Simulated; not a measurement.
# Al2C: a trial structure relaxed, part 3 of 4

Aim: relax Al2C from this start, Fe2P type (P-62m, No. 189), and see where it ends.

DFT PBE, scalar-relativistic, plane waves, PAW. Earlier steps stand in the parts before.

**4. Coarse relaxation**

Contents of input.yaml:

```yaml
crystal:
  lattice:
    - [5.5194597731, 0.0, 0.0]
    - [-2.7597298865, 4.7799923786, 0.0]
    - [0.0, 0.0, 4.5624043487]
  atoms:
    - { symbol: Al, position: [0.2922682266, 0.0, 0.0] }
    - { symbol: Al, position: [0.7077317734, 0.7077317734, 0.0] }
    - { symbol: Al, position: [0.0, 0.2922682266, 0.0] }
    - { symbol: Al, position: [0.625409355, 0.0, 0.5] }
    - { symbol: Al, position: [0.374590645, 0.374590645, 0.5] }
    - { symbol: Al, position: [0.0, 0.625409355, 0.5] }
    - { symbol: C, position: [0.3333333333, 0.6666666667, 0.0] }
    - { symbol: C, position: [0.6666666667, 0.3333333333, 0.0] }
    - { symbol: C, position: [0.0, 0.0, 0.5] }
basis:
  ecutwfc: 420
kpoints:
  mp_grid: { grid: [6, 6, 4] }
hamiltonian:
  xc: pbe
scf:
  occupations: { method: gaussian, width: 0.1 }
  lower_state_search: "off"
output:
  forces: true
  stress: true
  eigenvalues: true
relax:
  adjacent_minimum: "off"
  f_tol: 0.04
  max_steps: 70
  cell: { stress_tol: 0.4 }
```

The run is started by

```console
$ dft run input.yaml --threads 1 --pin off --max-ram 2560MiB --backend cpu --events-out ev --progress --plain --runs-dir out
```

Log:

```text
Warning: RAYON_NUM_THREADS=1 ignored (pool sized by the plan → 1); use --threads N
Engine: dft, aarch64-unknown-linux-gnu
Pseudopotentials: kind: paw
Pseudopotential: Al, paw, valence charge 3, recommended cutoff 420 eV (normal), Al.paw
Pseudopotential: C, paw, valence charge 4, recommended cutoff 420 eV (normal), C.paw
Functional definition: PBE
  parameter kappa = 0.804
  parameter beta = 0.06672455060314922
  exchange = pbe_x(kappa = kappa, mu = beta*pi^2/3)
  correlation = pbe_c(beta = beta)
Crystal: 9 atoms, lattice volume = 120.370 Å³
Basis set: ecut = 420 eV, 2325 PW (Γ), exchange–correlation on 80×80×64 points (8 copies of the dense FFT grid, shifted against one another)
Bands: 24, of which v1, the nominal top of the filled ones, is band 15 counted from 1 (14 counted from 0)
Symmetry: 12 space group operations
Space group: P-62m (ITA 189), of the structure as read, at distance tolerance 4.9e-5 Å
k-points: 21 of 144 (time reversal used)
Non-local potential: Al, projectors of the file, l = 0: 2, l = 1: 2, l = 2: 1
Non-local potential: C, projectors of the file, l = 0: 2, l = 1: 2, l = 2: 1
PAW form: soft (Blöchl's): semilocal exchange-correlation on the pseudo side does not see the compensation charge
PAW one-centre angular grid: Al, 110 points (default); XC on 64 Gauss nodes
PAW one-centre angular grid: C, 110 points (default); XC on 64 Gauss nodes
Initial density: superposition of atomic densities (neutral atoms: chi_scale 0, normalization atom), corrected by the library's trained network
Initial wavefunctions: pseudopotential atomic-orbital guess
Functional: x = pbe(κ = 0.804, μ = 0.2195149727645171), c = pbe(β = 0.06672455060314922)
SCF iter   1: F=—  HF=-3971.586161 eV  |F-HF|=—  |Δ(HF+E_count)|=         —  Δρ=4.72e-3  dr2=4.39e-2  ethr=1.77e-3  ⟨swp⟩=6.2  Hψ=2638  notcnv=0  defer=1
preconditioner: auto → Kerker (q_TF=auto, 2.164 Å⁻¹)  [metal: Δε(μ)=0.063 eV  Ē_g=8.076 eV  σ=0.100 eV  W_gap=0.34  n_scr=20 (ndim 8)  ℏωp=18.5 eV  f_vac=0.000  D(μ)=4.85/eV (n_scr^D=44)]
SCF iter   2: F=—  HF=-3971.582219 eV  |F-HF|=—  |Δ(HF+E_count)|=   3.94e-3  Δρ=2.50e-3  dr2=1.30e-2  ethr=1.46e-4  ⟨swp⟩=1.0  Hψ=672  notcnv=0  defer=1
SCF iter   3: F=—  HF=-3971.580504 eV  |F-HF|=—  |Δ(HF+E_count)|=   1.72e-3  Δρ=3.55e-4  dr2=2.76e-4  ethr=4.34e-5  ⟨swp⟩=2.1  Hψ=623  notcnv=0  defer=1
SCF iter   4: F=—  HF=-3971.580437 eV  |F-HF|=—  |Δ(HF+E_count)|=   6.65e-5  Δρ=7.67e-5  dr2=4.78e-6  ethr=9.18e-7  ⟨swp⟩=2.7  Hψ=775  notcnv=0  defer=1
SCF iter   5: F=—  HF=-3971.580570 eV  |F-HF|=—  |Δ(HF+E_count)|=   1.32e-4  Δρ=1.52e-5  dr2=4.53e-7  ethr=1.59e-8  ⟨swp⟩=2.2  Hψ=755  notcnv=0  defer=1
SCF iter   6: F=-3971.580570 eV  HF=-3971.580570 eV  |F-HF|=5.73e-9  |Δ(HF+E_count)|=   8.94e-8  Δρ=2.67e-6  dr2=1.24e-8  ethr=3.33e-10  ⟨swp⟩=8.3  Hψ=2224  notcnv=0
SCF 1 converged in 6 iterations: F = -3971.580570 eV  dr2 = 1.24e-8
relax step   1: F+E_penalty+E_count = -3971.58056966 eV  Δ(F+E_penalty+E_count) = +0.000e0 eV  max|allowed force component| = 2.108e-1 eV/Å  Δτ_max = 0.0000 Å  P = -0.088 GPa  Ω = 120.370 Å³  (6 SCF iters, dr2 threshold 1.00e-7 eV, accepted)
Crystal: 9 atoms, lattice volume = 121.940 Å³
Basis set: ecut = 420 eV, 2385 PW (Γ), exchange–correlation on 80×80×64 points (8 copies of the dense FFT grid, shifted against one another)
Initial density: handed on by an earlier stage of this run
Initial wavefunctions: those handed on with the density
iter 1 solved again at ethr=4.84e-5 eV; its pass at ethr=3.10e-3 eV (dr2=1.45e-2 eV) is discarded
SCF iter   1: F=—  HF=-3971.649747 eV  |F-HF|=—  |Δ(HF+E_count)|=         —  Δρ=3.44e-3  dr2=1.47e-2  ethr=4.84e-5  ⟨swp⟩=1.2  Hψ=3193  notcnv=0
preconditioner: auto → Kerker (q_TF=auto, 2.160 Å⁻¹)  [metal: Δε(μ)=0.080 eV  Ē_g=7.978 eV  σ=0.100 eV  W_gap=0.38  n_scr=20 (ndim 8)  ℏωp=18.4 eV  f_vac=0.000  D(μ)=3.90/eV (n_scr^D=26)]
SCF iter   2: F=—  HF=-3971.647766 eV  |F-HF|=—  |Δ(HF+E_count)|=   1.98e-3  Δρ=2.12e-3  dr2=5.91e-3  ethr=4.84e-5  ⟨swp⟩=1.0  Hψ=504  notcnv=0
SCF iter   3: F=—  HF=-3971.646378 eV  |F-HF|=—  |Δ(HF+E_count)|=   1.39e-3  Δρ=1.66e-4  dr2=2.14e-5  ethr=1.97e-5  ⟨swp⟩=2.0  Hψ=692  notcnv=0
SCF iter   4: F=—  HF=-3971.646594 eV  |F-HF|=—  |Δ(HF+E_count)|=   2.16e-4  Δρ=2.82e-5  dr2=8.50e-7  ethr=3.00e-9  ⟨swp⟩=4.2  Hψ=2444  notcnv=0
iter 5 did not close the SCF: its close was put off for the readings that it lacked (scf_convergence_deferred on its scf_iter line)
SCF iter   5: F=-3971.646594 eV  HF=-3971.646594 eV  |F-HF|=1.11e-8  |Δ(HF+E_count)|=   2.79e-8  Δρ=4.98e-6  dr2=3.30e-8  ethr=2.83e-9  ⟨swp⟩=2.0  Hψ=772  notcnv=0
SCF iter   6: F=-3971.646594 eV  HF=-3971.646594 eV  |F-HF|=3.82e-10  |Δ(HF+E_count)|=   3.53e-9  Δρ=5.99e-7  dr2=7.20e-10  ethr=1.10e-10  ⟨swp⟩=1.0  Hψ=1331  notcnv=0
SCF 2 converged in 6 iterations: F = -3971.646594 eV  dr2 = 7.20e-10
relax step   2: F+E_penalty+E_count = -3971.64659362 eV  Δ(F+E_penalty+E_count) = -6.602e-2 eV  max|allowed force component| = 2.651e-1 eV/Å  Δτ_max = 0.0334 Å  P = -0.444 GPa  Ω = 121.940 Å³  energy of the carried Pulay correction = -1.546e-3 eV  (6 SCF iters, dr2 threshold 9.00e-7 eV, accepted)
Crystal: 9 atoms, lattice volume = 122.460 Å³
iter 1 solved again at ethr=1.17e-5 eV; its pass at ethr=3.10e-3 eV (dr2=3.51e-3 eV) is discarded
SCF iter   1: F=—  HF=-3971.656508 eV  |F-HF|=—  |Δ(HF+E_count)|=         —  Δρ=1.40e-3  dr2=3.60e-3  ethr=1.17e-5  ⟨swp⟩=1.0  Hψ=2603  notcnv=0
preconditioner: auto → Kerker (q_TF=auto, 2.158 Å⁻¹)  [metal: Δε(μ)=0.009 eV  Ē_g=7.982 eV  σ=0.100 eV  W_gap=0.05  n_scr=20 (ndim 8)  ℏωp=18.4 eV  f_vac=0.000  D(μ)=4.14/eV (n_scr^D=26)]
SCF iter   2: F=—  HF=-3971.655873 eV  |F-HF|=—  |Δ(HF+E_count)|=   6.35e-4  Δρ=6.84e-4  dr2=8.60e-4  ethr=1.17e-5  ⟨swp⟩=1.0  Hψ=504  notcnv=0
SCF iter   3: F=—  HF=-3971.655896 eV  |F-HF|=—  |Δ(HF+E_count)|=   2.27e-5  Δρ=9.22e-5  dr2=1.07e-5  ethr=2.87e-6  ⟨swp⟩=2.2  Hψ=719  notcnv=0
iter 4 did not close the SCF: its close was put off for the readings that it lacked (scf_convergence_deferred on its scf_iter line)
SCF iter   4: F=-3971.655894 eV  HF=-3971.655894 eV  |F-HF|=8.40e-8  |Δ(HF+E_count)|=   1.97e-6  Δρ=1.11e-5  dr2=1.74e-7  ethr=3.58e-8  ⟨swp⟩=2.5  Hψ=811  notcnv=0
iter 5 did not close the SCF: its close was put off for the readings that it lacked (scf_convergence_deferred on its scf_iter line)
SCF iter   5: F=-3971.655894 eV  HF=-3971.655894 eV  |F-HF|=4.35e-9  |Δ(HF+E_count)|=   3.95e-8  Δρ=2.06e-6  dr2=7.18e-9  ethr=5.79e-10  ⟨swp⟩=2.7  Hψ=806  notcnv=0
SCF iter   6: F=-3971.655894 eV  HF=-3971.655894 eV  |F-HF|=6.59e-11  |Δ(HF+E_count)|=   1.52e-9  Δρ=2.96e-7  dr2=1.42e-10  ethr=2.39e-11  ⟨swp⟩=1.0  Hψ=1386  notcnv=0
the search or the solves at the SCF's close seem to have found levels that the self-consistency loop had missed (the run counts 1). By its estimate they hold under 1e-12 electrons; where the run keeps them, the occupations were computed again with them
SCF 3 converged in 6 iterations: F = -3971.655894 eV  dr2 = 1.42e-10
relax step   3: F+E_penalty+E_count = -3971.65589399 eV  Δ(F+E_penalty+E_count) = -9.300e-3 eV  max|allowed force component| = 1.161e-1 eV/Å  Δτ_max = 0.0128 Å  P = -0.457 GPa  Ω = 122.460 Å³  energy of the carried Pulay correction = -2.053e-3 eV  (6 SCF iters, dr2 threshold 9.00e-7 eV, accepted)
Crystal: 9 atoms, lattice volume = 122.502 Å³
iter 1 solved again at ethr=3.84e-5 eV; its pass at ethr=3.10e-3 eV (dr2=1.15e-2 eV) is discarded
SCF iter   1: F=—  HF=-3971.662335 eV  |F-HF|=—  |Δ(HF+E_count)|=         —  Δρ=2.51e-3  dr2=1.22e-2  ethr=3.84e-5  ⟨swp⟩=1.1  Hψ=2610  notcnv=0
preconditioner: auto → Kerker (q_TF=auto, 2.158 Å⁻¹)  [metal: Δε(μ)=0.035 eV  Ē_g=7.996 eV  σ=0.100 eV  W_gap=0.19  n_scr=20 (ndim 8)  ℏωp=18.4 eV  f_vac=0.000  D(μ)=4.04/eV (n_scr^D=26)]
SCF iter   2: F=—  HF=-3971.660075 eV  |F-HF|=—  |Δ(HF+E_count)|=   2.26e-3  Δρ=1.16e-3  dr2=2.71e-3  ethr=3.84e-5  ⟨swp⟩=1.0  Hψ=504  notcnv=0
SCF iter   3: F=—  HF=-3971.659421 eV  |F-HF|=—  |Δ(HF+E_count)|=   6.54e-4  Δρ=1.19e-4  dr2=1.24e-5  ethr=9.02e-6  ⟨swp⟩=2.5  Hψ=726  notcnv=0
SCF iter   4: F=—  HF=-3971.659618 eV  |F-HF|=—  |Δ(HF+E_count)|=   1.97e-4  Δρ=1.45e-5  dr2=4.03e-7  ethr=3.00e-9  ⟨swp⟩=3.8  Hψ=2359  notcnv=0
iter 5 did not close the SCF: its close was put off for the readings that it lacked (scf_convergence_deferred on its scf_iter line)
SCF iter   5: F=-3971.659618 eV  HF=-3971.659618 eV  |F-HF|=7.93e-9  |Δ(HF+E_count)|=   7.43e-8  Δρ=3.06e-6  dr2=1.72e-8  ethr=1.34e-9  ⟨swp⟩=2.4  Hψ=794  notcnv=0
SCF iter   6: F=-3971.659618 eV  HF=-3971.659618 eV  |F-HF|=4.75e-10  |Δ(HF+E_count)|=   2.60e-9  Δρ=5.49e-7  dr2=8.26e-10  ethr=5.72e-11  ⟨swp⟩=1.0  Hψ=1365  notcnv=0
SCF 4 converged in 6 iterations: F = -3971.659618 eV  dr2 = 8.26e-10
relax step   4: F+E_penalty+E_count = -3971.65961781 eV  Δ(F+E_penalty+E_count) = -3.724e-3 eV  max|allowed force component| = 3.202e-2 eV/Å  Δτ_max = 0.0114 Å  P = +0.331 GPa  Ω = 122.502 Å³  energy of the carried Pulay correction = -2.095e-3 eV  (6 SCF iters, dr2 threshold 9.00e-7 eV, accepted)
Crystal: 9 atoms, lattice volume = 122.842 Å³
iter 1 solved again at ethr=1.87e-6 eV; its pass at ethr=3.10e-3 eV (dr2=5.60e-4 eV) is discarded
SCF iter   1: F=—  HF=-3971.659685 eV  |F-HF|=—  |Δ(HF+E_count)|=         —  Δρ=5.56e-4  dr2=5.95e-4  ethr=1.87e-6  ⟨swp⟩=1.0  Hψ=2437  notcnv=0
preconditioner: auto → Kerker (q_TF=auto, 2.157 Å⁻¹)  [metal: Δε(μ)=0.027 eV  Ē_g=7.969 eV  σ=0.100 eV  W_gap=0.15  n_scr=20 (ndim 8)  ℏωp=18.4 eV  f_vac=0.000  D(μ)=4.05/eV (n_scr^D=26)]
SCF iter   2: F=—  HF=-3971.659571 eV  |F-HF|=—  |Δ(HF+E_count)|=   1.14e-4  Δρ=2.59e-4  dr2=1.36e-4  ethr=1.87e-6  ⟨swp⟩=1.0  Hψ=504  notcnv=0
SCF iter   3: F=—  HF=-3971.659732 eV  |F-HF|=—  |Δ(HF+E_count)|=   1.61e-4  Δρ=2.90e-5  dr2=9.88e-7  ethr=4.53e-7  ⟨swp⟩=2.4  Hψ=742  notcnv=0
iter 4 did not close the SCF: its close was put off for the readings that it lacked (scf_convergence_deferred on its scf_iter line)
SCF iter   4: F=-3971.659732 eV  HF=-3971.659732 eV  |F-HF|=1.90e-8  |Δ(HF+E_count)|=   2.12e-7  Δρ=3.63e-6  dr2=2.96e-8  ethr=3.29e-9  ⟨swp⟩=2.3  Hψ=784  notcnv=0
iter 5 did not close the SCF: its close was put off for the readings that it lacked (scf_convergence_deferred on its scf_iter line)
SCF iter   5: F=-3971.659732 eV  HF=-3971.659732 eV  |F-HF|=6.31e-10  |Δ(HF+E_count)|=   7.47e-9  Δρ=6.95e-7  dr2=1.01e-9  ethr=9.86e-11  ⟨swp⟩=2.6  Hψ=819  notcnv=0
SCF iter   6: F=-3971.659732 eV  HF=-3971.659732 eV  |F-HF|=3.82e-11  |Δ(HF+E_count)|=  2.07e-10  Δρ=1.53e-7  dr2=5.97e-11  ethr=3.36e-12  ⟨swp⟩=1.0  Hψ=1335  notcnv=0
SCF 5 converged in 6 iterations: F = -3971.659732 eV  dr2 = 5.97e-11
relax step   5: F+E_penalty+E_count = -3971.65973164 eV  Δ(F+E_penalty+E_count) = -1.138e-4 eV  max|allowed force component| = 2.295e-3 eV/Å  Δτ_max = 0.0016 Å  P = -0.041 GPa  Ω = 122.842 Å³  energy of the carried Pulay correction = -2.425e-3 eV  (6 SCF iters, dr2 threshold 5.01e-7 eV, accepted)
Initial wavefunctions: pseudopotential atomic-orbital guess (no wavefunctions were taken with the density)
iter 1 solved again at ethr=6.75e-8 eV; its pass at ethr=3.10e-3 eV (dr2=2.02e-5 eV) is discarded
SCF iter   1: F=—  HF=-3971.662878 eV  |F-HF|=—  |Δ(HF+E_count)|=         —  Δρ=1.13e-4  dr2=2.16e-6  ethr=6.75e-8  ⟨swp⟩=3.0  Hψ=3916  notcnv=0
preconditioner: auto → Kerker (q_TF=auto, 2.157 Å⁻¹)  [metal: Δε(μ)=0.028 eV  Ē_g=7.971 eV  σ=0.100 eV  W_gap=0.15  n_scr=20 (ndim 8)  ℏωp=18.4 eV  f_vac=0.000  D(μ)=4.05/eV (n_scr^D=26)]
SCF iter   2: F=—  HF=-3971.663085 eV  |F-HF|=—  |Δ(HF+E_count)|=   2.07e-4  Δρ=6.00e-5  dr2=5.44e-7  ethr=7.21e-9  ⟨swp⟩=2.3  Hψ=788  notcnv=0
iter 3 did not close the SCF: its close was put off for the readings that it lacked (scf_convergence_deferred on its scf_iter line)
SCF iter   3: F=-3971.663089 eV  HF=-3971.663089 eV  |F-HF|=6.60e-9  |Δ(HF+E_count)|=   4.14e-6  Δρ=3.33e-6  dr2=4.28e-9  ethr=1.81e-9  ⟨swp⟩=2.0  Hψ=814  notcnv=0
iter 4 did not close the SCF: its close was put off for the readings that it lacked (scf_convergence_deferred on its scf_iter line)
SCF iter   4: F=-3971.663089 eV  HF=-3971.663089 eV  |F-HF|=3.96e-11  |Δ(HF+E_count)|=   8.29e-9  Δρ=3.15e-7  dr2=1.28e-10  ethr=1.43e-11  ⟨swp⟩=2.0  Hψ=797  notcnv=0
iter 5 did not close the SCF: its close was put off for the readings that it lacked (scf_convergence_deferred on its scf_iter line)
SCF iter   5: F=-3971.663089 eV  HF=-3971.663089 eV  |F-HF|=1.14e-11  |Δ(HF+E_count)|=  6.82e-12  Δρ=1.15e-7  dr2=2.37e-11  ethr=1.00e-12  ⟨swp⟩=1.0  Hψ=504  notcnv=0
SCF iter   6: F=-3971.663089 eV  HF=-3971.663089 eV  |F-HF|=9.09e-13  |Δ(HF+E_count)|=  2.27e-12  Δρ=1.41e-8  dr2=3.54e-13  ethr=1.00e-12  ⟨swp⟩=1.0  Hψ=1092  notcnv=0
SCF 6 converged in 6 iterations: F = -3971.663089 eV  dr2 = 3.54e-13
relax step   6: F+E_penalty+E_count = -3971.66308872 eV  Δ(F+E_penalty+E_count) = -3.357e-3 eV  max|allowed force component| = 2.393e-3 eV/Å  Δτ_max = 0.0000 Å  P = +0.000 GPa  Ω = 122.842 Å³  stress off target by 7.56e-2 GPa  SCF on the basis re-selected at this cell (its energy is not comparable with the rows above)  (6 SCF iters)
basis re-selected at this cell: Δ(F+E_penalty+E_count) = -3.357e-3 eV, ΔP = +0.042 GPa vs the last step (what re-selecting the basis moved, of the pressure what is left beyond the Pulay correction that the steps carried, after the strain that the cell walked since its last selection, with what the two solves' SCF thresholds leave and, on support functions, any second-order correction that the steps lacked; it is no measure of the basis error at this ecutwfc). This SCF's stress stands 7.56e-2 GPa from its target on what of the cell is left free (relax.cell.stress_tol is 4.00e-1 GPa) and its largest allowed force component is 2.39e-3 eV/Å (relax.f_tol is 4.00e-2 eV/Å): within both
SCF converged after 6 iterations
Free energy (F): -3971.663089 eV
Harris-Foulkes:  -3971.663089 eV  (|F-HF|=9.09e-13)
Internal energy: -3971.642858 eV  (E = F + TS)
E sigma→0 (E₀):  -3971.652973 eV
Entropy (-TS):   -0.020231 eV (-2.248 meV/atom)
Fermi energy:    7.959979 eV
--- Per-component energies (eV) ---
  E_band       = 76.228266
  E_kinetic    = 392.288093
  E_local      = -314.536007  (includes V_loc(G=0)·N_el)
  E_nonlocal   = 145.061756
  E_hartree    = 120.754670
  E_xc         = -380.180805
  E_vxc        = -349.123148  (∫ρ·V_xc dr)
  E_paw        = -3099.507718  (= ΣΔE_a)
  E_vpaw       = -38.971768  (= ΣTr[D̂ρ^β])
  E_aug_tail   = 0.000003  (compensation charges beyond the density's cutoff)
  E_ewald      = -835.522848
  E_smearing   = -0.020231  (= −TS)
  E_closure    = -0.000000  (closes the sum)
  Σ components = -3971.663089   (vs F -3971.663089, Δ=0.00e0)
--- Forces (eV/Å), atoms counted from 1 ---
  atom   1  Al    -0.00176387     0.00000000     0.00000000
  atom   2  Al     0.00088194     0.00152756    -0.00000000
  atom   3  Al     0.00088194    -0.00152756     0.00000000
  atom   4  Al     0.00239339    -0.00000000     0.00000000
  atom   5  Al    -0.00119669    -0.00207274    -0.00000000
  atom   6  Al    -0.00119669     0.00207274    -0.00000000
  atom   7  C      0.00000000    -0.00000000    -0.00000000
  atom   8  C     -0.00000000     0.00000000     0.00000000
  atom   9  C      0.00000000     0.00000000     0.00000000
  max |Σ_I F_I| component: 1.66e-16 eV/Å
--- Stress (GPa, compression-positive) ---
       -0.037427       0.000000       0.000000
        0.000000      -0.037427       0.000000
        0.000000       0.000000       0.075618
  P = ⅓ Tr σ = 0.0003 GPa (0.003 kbar)
--- Band table (eV; the first three rows and the last of 21) ---
  k-point 0: bands = ["-5.3845", "-2.8907", "-2.2291", "1.9407", "1.9407", "1.9998", "1.9998", "2.2524", "3.3672", "4.4450", "5.5130", "5.5130", "6.0325", "6.2899", "7.3014", "8.0365", "8.0365", "9.5999", "9.5999", "9.7798", "9.7798", "10.8266", "10.8266", "13.7232"]
  k-point 1: bands = ["-5.1115", "-3.2252", "-2.1714", "1.2884", "2.1503", "2.1503", "2.3202", "2.3202", "2.9641", "4.7164", "4.7164", "4.9675", "5.7176", "6.5484", "6.5484", "7.8276", "9.2662", "9.5305", "9.5305", "11.4905", "11.4905", "11.7802", "11.7802", "12.5428"]
  k-point 2: bands = ["-4.6280", "-3.8083", "-2.1107", "1.1976", "1.9805", "2.4163", "2.4163", "2.9968", "2.9968", "3.6590", "3.6590", "4.3300", "5.6389", "5.6389", "8.6569", "9.0271", "9.5709", "9.5709", "10.5569", "10.8772", "11.6927", "11.6927", "12.0056", "13.4725"]
  k-point 20: bands = ["-3.5051", "-3.5051", "-3.4273", "-0.2793", "0.5129", "0.5129", "3.4247", "3.4247", "4.0858", "4.8479", "4.8479", "5.8060", "6.0838", "8.9989", "8.9989", "9.1853", "9.4650", "9.4650", "10.1356", "10.1356", "11.1571", "11.3403", "11.3403", "13.0519"]
--- Relaxed structure (5 steps of the walk, 5 accepted, 1 SCFs on fresh bases) ---
  F+E_penalty+E_count = -3971.66308872 eV   max|allowed force component| = 2.393e-3 eV/Å   (the final SCF, on the basis selected at the relaxed cell)
  cell:  # Å, volume = 122.8420 Å³
    - [5.456695931038283, -2.8539251695097637e-11, 0.0]
    - [-2.7283479654944256, 4.725637297020603, 0.0]
    - [0.0, 0.0, 4.763835193282489]
  atoms:
    - { symbol: Al, position: [0.2903288827884737, 8.179207214143443e-20, 0.0] }
    - { symbol: Al, position: [0.7096711172115262, 0.7096711172115263, 0.0] }
    - { symbol: Al, position: [-2.7755575615628914e-17, 0.2903288827884736, 0.0] }
    - { symbol: Al, position: [0.6263951196939844, 2.121829714399012e-19, 0.49999999999999994] }
    - { symbol: Al, position: [0.37360488030601535, 0.37360488030601535, 0.49999999999999994] }
    - { symbol: Al, position: [0.0, 0.6263951196939844, 0.49999999999999994] }
    - { symbol: C, position: [0.3333333333333332, 0.6666666666666665, 0.0] }
    - { symbol: C, position: [0.6666666666666667, 0.33333333333333326, 0.0] }
    - { symbol: C, position: [1.8322893198085779e-19, 1.6129486209940458e-19, 0.49999999999999994] }
```

It took 64 s on 1 thread of Arm Neoverse N1, shared host; peak memory 0.34 GiB.

Relaxation path:

| step | E - E(step 1) (eV/cell) | largest force component (eV/Å) | pressure (GPa) | volume (Å³) |
| --- | --- | --- | --- | --- |
| 1 | 0.0000 | 0.2108 | -0.09 | 120.37 |
| 2 | -0.0660 | 0.2651 | -0.44 | 121.94 |
| 3 | -0.0753 | 0.1161 | -0.46 | 122.46 |
| 4 | -0.0790 | 0.0320 | 0.33 | 122.50 |
| 5 | -0.0792 | 0.0023 | -0.04 | 122.84 |
| 6 | -0.0825 | 0.0024 | 0.00 | 122.84 |

Step 1 is the start. Step 6 repeats the geometry before it on a plane-wave basis chosen anew for that cell, so its energy need not be comparable with the rows above.

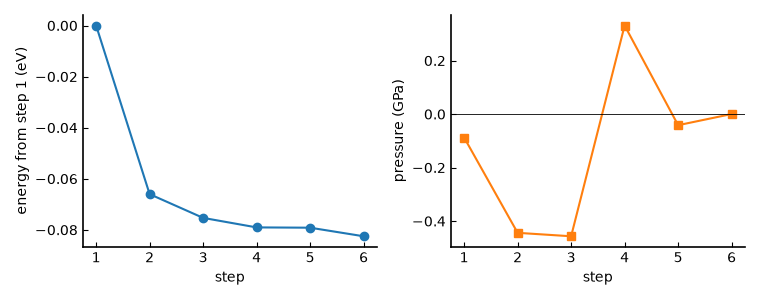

Energy and pressure along the relaxation.

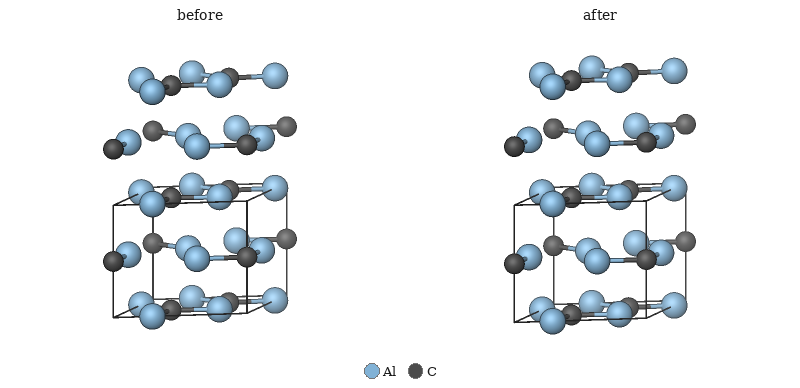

Before and after, at one scale.

|  | before | after | change |
| --- | --- | --- | --- |
| a (Å) | 5.519 | 5.457 | -1.1 % |
| b (Å) | 5.519 | 5.457 | -1.1 % |
| c (Å) | 4.562 | 4.764 | +4.4 % |
| volume (Å³/atom) | 13.37 | 13.65 | +2.1 % |
| shortest distance (Å) | 1.963 | 1.947 | -0.8 % |
| space group (0.01 Å) | P-62m | P-62m | same |

Forces and stress were held to the start's 12 operations: a distortion of lower symmetry was not tested.

[end of part 3 of 4]
